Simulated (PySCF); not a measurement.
Excited-state calculation, with input and output: C$_{4}$H$_{7}$N

System: C$_{4}$H$_{7}$N (n-methylpropargylamine), SMILES C#CCNC.
Method: TDDFT PBE0/def2-SVPD, vertical, gas phase, core orbitals frozen in the response (PySCF 2.14.0).

The geometry comes from this level: GFN2-xTB.

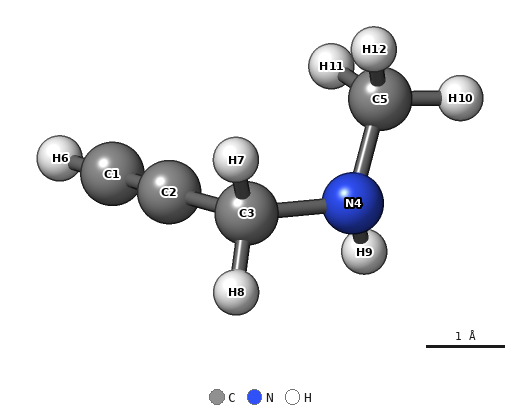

Figure 1. The input geometry (ball-and-stick view, seen at a tilt; atoms are numbered from 1 in the order of the input). Bond lengths as drawn: C–C 1.20 to 1.46 Å, C–H 1.05 to 1.10 Å, C–N 1.45 to 1.46 Å and H–N 1.02 Å.

The input:
```
{"job": {"kind": "uv", "xc": "PBE0", "basis": "def2-SVPD", "nstates": 6, "ntriplets": 2}, "charge": 0, "multiplicity": 1}
C      2.116828     1.041690    -0.491783
C      1.395860     0.088904    -0.413110
C      0.445701    -0.998532    -0.217865
N     -0.644064    -0.678469     0.692804
C     -1.520178     0.365384     0.199408
H      2.776312     1.851499    -0.593767
H      0.007935    -1.273888    -1.184137
H      0.975698    -1.869250     0.183835
H     -0.260692    -0.404853     1.593581
H     -2.301081     0.543670     0.936785
H     -1.004509     1.314090    -0.007941
H     -1.986611     0.019069    -0.723836
```

The first line tells a small driver script what to run in PySCF; the rest is the geometry in Å.

Hardware: 1 CPU thread, shared host.

Launched with:
```bash
OMP_NUM_THREADS=1 python <driver script> task.json out
```

What the program printed:
```
coarse grid: 9752 points
cycle   1  E = -210.8368633527  dE =  4.856e-01  |g| = 3.641e-01  |ddm| = 7.362e+00
cycle   2  E = -210.8419515708  dE = -5.088e-03  |g| = 3.473e-01  |ddm| = 2.564e+00
cycle   3  E = -210.8717973360  dE = -2.985e-02  |g| = 6.515e-02  |ddm| = 9.918e-01
cycle   4  E = -210.8725005270  dE = -7.032e-04  |g| = 3.231e-02  |ddm| = 1.382e-01
cycle   5  E = -210.8727208361  dE = -2.203e-04  |g| = 1.264e-02  |ddm| = 6.512e-02
cycle   6  E = -210.8727570891  dE = -3.625e-05  |g| = 3.547e-03  |ddm| = 2.075e-02
cycle   7  E = -210.8727602147  dE = -3.126e-06  |g| = 5.044e-04  |ddm| = 1.072e-02
final grid: 93432 points
cycle   8  E = -210.9015615945  dE = -2.847e-05  |g| = 6.441e-03  |ddm| = 1.222e-01
cycle   9  E = -210.9015590008  dE =  2.594e-06  |g| = 7.303e-03  |ddm| = 2.784e-02
cycle  10  E = -210.9015721263  dE = -1.313e-05  |g| = 1.330e-03  |ddm| = 1.288e-02
cycle  11  E = -210.9015725376  dE = -4.113e-07  |g| = 3.412e-04  |ddm| = 2.217e-03
cycle  12  E = -210.9015725632  dE = -2.553e-08  |g| = 1.325e-04  |ddm| = 6.020e-04
cycle  13  E = -210.9015725672  dE = -4.033e-09  |g| = 2.669e-05  |ddm| = 2.872e-04
cycle  14  E = -210.9015725673  dE = -1.555e-10  |g| = 5.972e-06  |ddm| = 1.086e-04
```

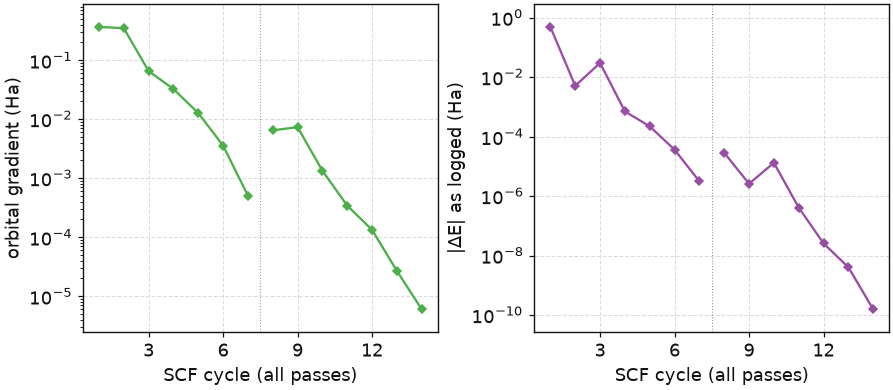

Figure 2. Convergence of the self-consistent field: orbital gradient and size of the energy change against the SCF cycle. The dotted line marks the change from a coarse to the final integration grid. The first 7 cycles use a coarse grid, the final grid takes over at cycle 8, and the field converges after 14 cycles in all.

```
converged SCF energy = -210.9015725673

Static polarisability (au): isotropic 55.519, principal 45.555 52.067 68.936

Singlet excitations
state   eV       nm        f      main configurations
  1   6.0626    204.5   0.02235   H->L 0.95
  2   6.4296    192.8   0.00904   H->L+1 0.67, H->L+2 0.12
  3   6.6502    186.4   0.00909   H->L+2 0.76
  4   6.6926    185.3   0.01159   H-1->L 0.35, H-1->L+1 0.29, H->L+1 0.19
  5   7.0761    175.2   0.00536   H-1->L+2 0.32, H-2->L 0.26, H-2->L+1 0.23
  6   7.1920    172.4   0.00256   H->L+3 0.76, H-2->L+2 0.10

Triplet excitations (Tamm-Dancoff, eV): 5.3454 5.7747
```

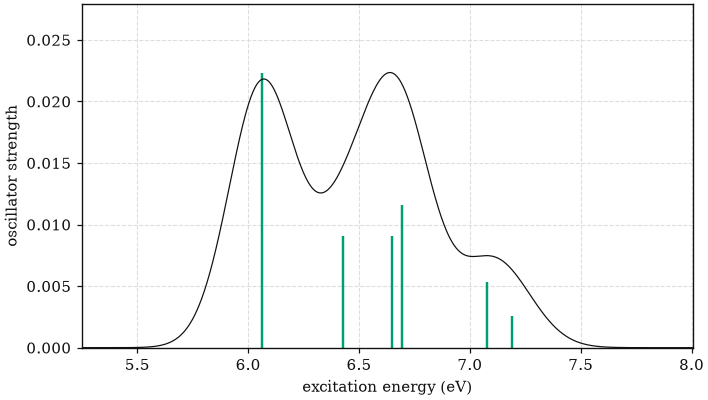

Figure 3. Computed excitations as sticks (degenerate states added up, dark ones marked on the axis), with a Gaussian envelope of 0.35 eV full width at half maximum, scaled to the tallest. Of the 6 states the lowest lies at 6.06 eV (f = 0.022); the strongest line is at 6.06 eV, or 205 nm (f = 0.022).

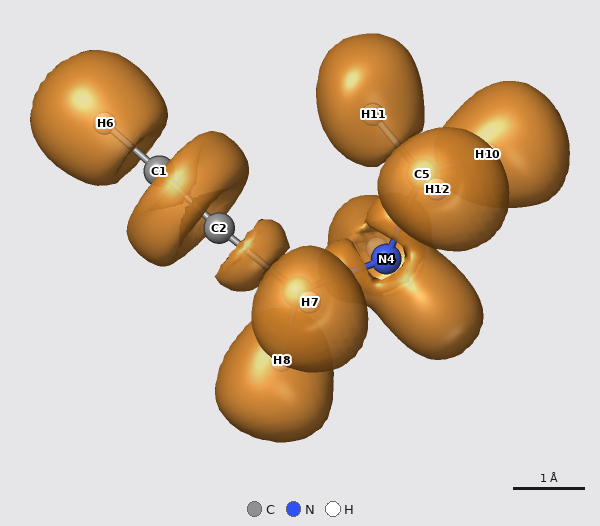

Figure 4. Isosurface of the ELF at 0.75 (orange), seen face on. Only the valence region is drawn (cores and ρ < 0.01 e/Å³ removed). Along the contacts the grid gives the following. C–C (1.20 Å): the ELF peaks at about 0.80 between the atoms (a multiple bond by its length, whose ELF region spreads away from the axis). C–N (1.45 Å): the ELF peaks at about 0.95 between the atoms, which marks a shared electron pair.

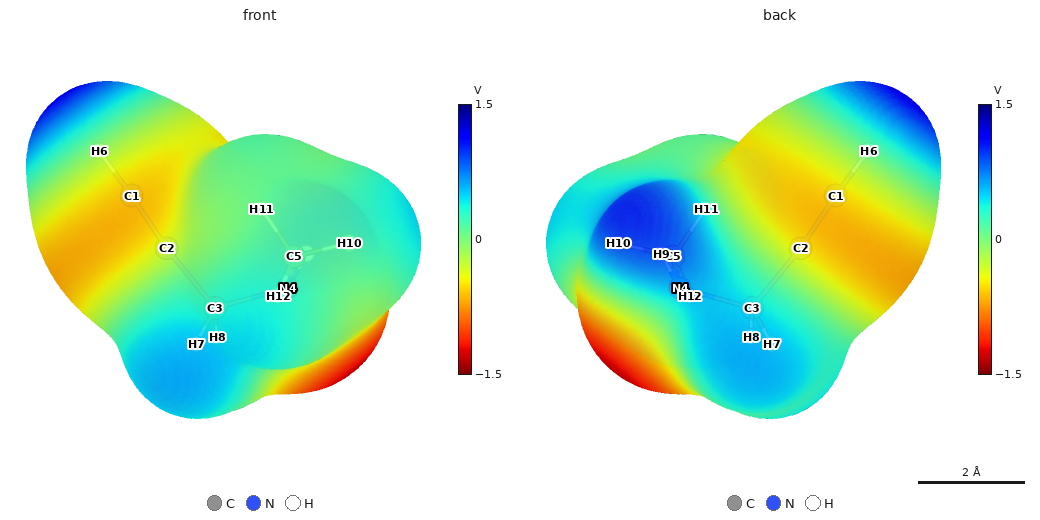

Figure 5. The electrostatic potential painted on the density surface at 0.001 e/bohr³, seen at a tilt and from behind; red is negative and blue positive. Its dipole moment is 0.57 D.

Key numbers:

| quantity | value |
| --- | --- |
| outcome | converged |
| total energy | −210.901573 hartree |
| HOMO | −6.73 eV |
| LUMO | 0.68 eV |
| dipole moment | 0.57 D |
| mean polarisability | 55.52 a.u. |
| lowest singlet excitation | 6.06 eV |
| wall time | 12 s |
| peak memory | 0.66 GiB |

Hardware used: one thread of AMD EPYC 7B13. The machine was shared with other jobs.
